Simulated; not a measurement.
# La on Ru(0001): the work function

The potential energy of an electron, averaged over planes parallel to the surface, for a clean slab of Ru(0001) and one with La on its upper face (PBE). Zero is each slab's Fermi level.

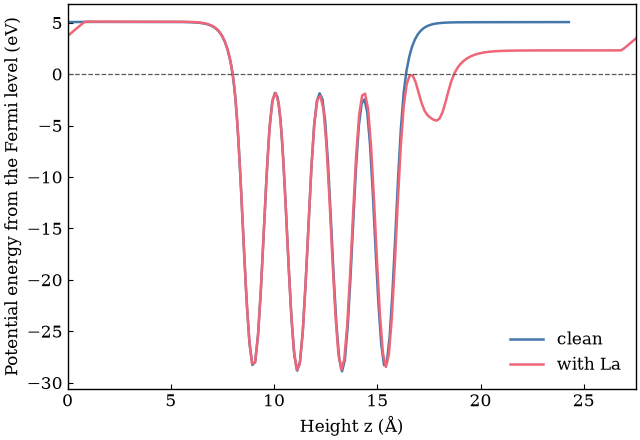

There is one La atom to 25.3 Å² of surface. La lowers the work function of the covered face from 5.05 to 2.31 eV; the bare lower face of the same slab stays at 5.10 eV. A drop means that the layer carries a dipole with its positive end outwards, of 0.38 e Å for each adsorbate. The slopes at the cell's edges are the counter-step of the dipole correction.

Values given without a source come from calculations.

Measured cost of the runs behind these results (PBE, cutoff 420 eV), all on 4 threads of Arm Neoverse V1, shared host:

| run | formula | atoms | k-mesh | wall time |
| --- | --- | --- | --- | --- |
| relaxation of atoms | Ru | 4 | 12×12×1 | 12 s |
| relaxation of atoms and DOS | LaRu16 | 17 | 6×6×1 | 5.3 min |
